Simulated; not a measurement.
**CH3BF2···HCl: density, localisation and related maps**

Input file:

```
crystal:
  periodic: [false, false, false]
  atoms:
    - {symbol: B, position_ang: [-0.989840, -0.385982, 0.202975]}
    - {symbol: C, position_ang: [-0.388064, 0.971294, -0.263610]}
    - {symbol: F, position_ang: [-1.384429, -1.310760, -0.657238]}
    - {symbol: F, position_ang: [-1.202192, -0.656495, 1.480716]}
    - {symbol: H, position_ang: [2.757263, -0.812650, 0.004033]}
    - {symbol: Cl, position_ang: [1.996605, -1.771189, 0.377507]}
    - {symbol: H, position_ang: [0.280375, 1.398338, 0.484979]}
    - {symbol: H, position_ang: [0.133360, 0.878611, -1.217068]}
    - {symbol: H, position_ang: [-1.203179, 1.688931, -0.412295]}
basis:
  gaussian: {orbitals: def2-TZVPP}
hamiltonian: {xc: pbe0, dispersion: d4}
output: {orbitals: {seedname: orbitals}}
```

Command:

```sh
dft run in.yaml --threads 4 --pin off --events-out ev --progress --plain --max-ram 9574MiB
```

The reactant side of a reaction path; geometry: PBE0-D4/def2-TZVP.

Computed with RKS PBE0-D4/def2-TZVPP.

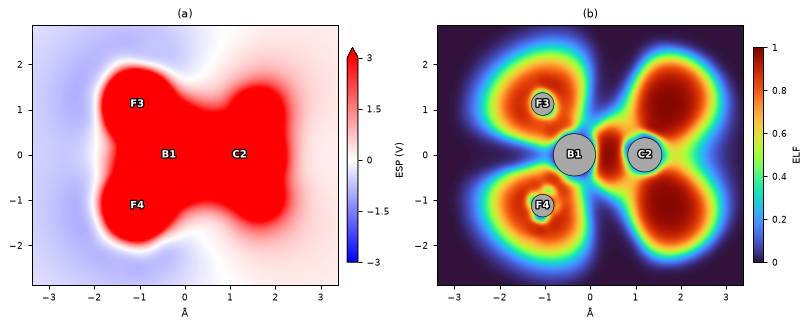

Figure 1. (a) molecular electrostatic potential; (b) ELF on the plane of atoms F3, B1 and F4. Grey discs cover the atomic cores in the ELF map.

Interpret the plot.

The plane passes through B, C and F nuclei.
B–F (1.32 Å): the ELF peaks at about 0.85 between the atoms; a polar covalent bond.
C–B (1.56 Å): the ELF peaks at about 1 between the atoms, as expected for localised, covalent bonding.
The ELF also peaks beside F4 and F3, away from the bonds: lone-pair regions.
Outside the dense part of the complex the potential is most negative (−0.9 V) near F3 and F4.

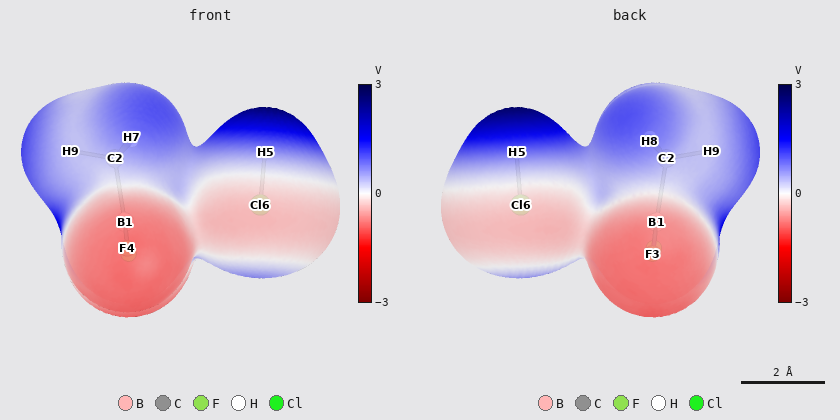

Figure 2. The molecular electrostatic potential painted on the density surface at 0.002 e/bohr³, seen from the front and from behind; red is negative and blue positive.

Which sites attract a positive test charge, and which a negative one?

A positive charge is drawn to the negative regions and a negative charge to the positive ones. The most negative region (about −0.9 V) lies over F3 and F4, the most positive (about +2.6 V) over H5. Cl6 shows a σ-hole: about +0.6 V at the tip opposite its bond, against about −0.3 V on its flanks.

Timing: the PBE0-D4/def2-TZVPP run behind this (9 atoms in its input) took 2.2 s on 4 threads of Intel Xeon at 2.7 GHz. The host was shared, and the program was a development build.
